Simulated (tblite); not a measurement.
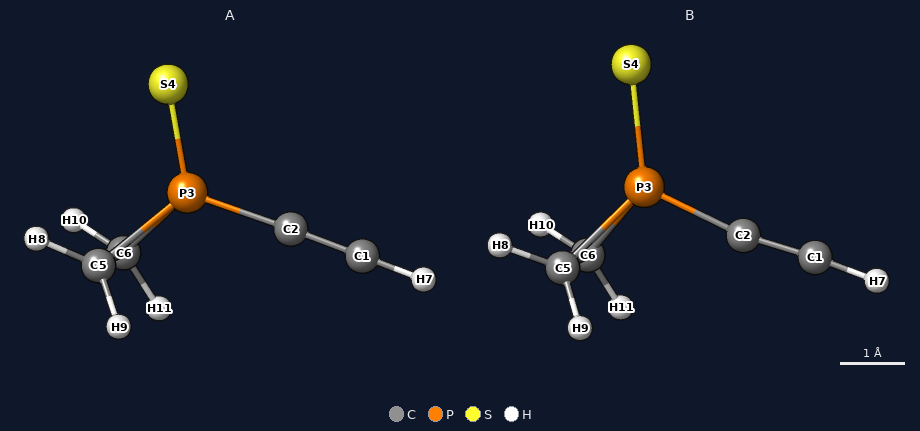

Two geometries of C4H5PS, drawn at one scale. One is the start of a relaxation, the other its converged end. The picture is a ball-and-stick view, seen at a tilt.

Theory: GFN2-xTB geometry optimisation, gas phase in tblite 0.8.0. 

### Which geometry has the lower energy?

Structure B is the relaxed one. Over 43 geometry steps the energy falls by 133.0 kJ/mol. The atom that moves furthest after the best rigid fit is S4 (0.31 Å). Largest moves by element: S 0.31 Å, C 0.16 Å, H 0.13 Å, P 0.11 Å. Among the contacts that change: P3–S4 1.740 → 1.941 Å, C5–H9 1.117 → 1.081 Å, C5–C6 1.516 → 1.545 Å, C1–C2 1.225 → 1.203 Å. Among the angles between lasting bonds that change: C2–P3–C6 118.6° → 107.0°, C2–P3–C5 118.1° → 107.0°, S4–P3–C5 117.4° → 126.6°.
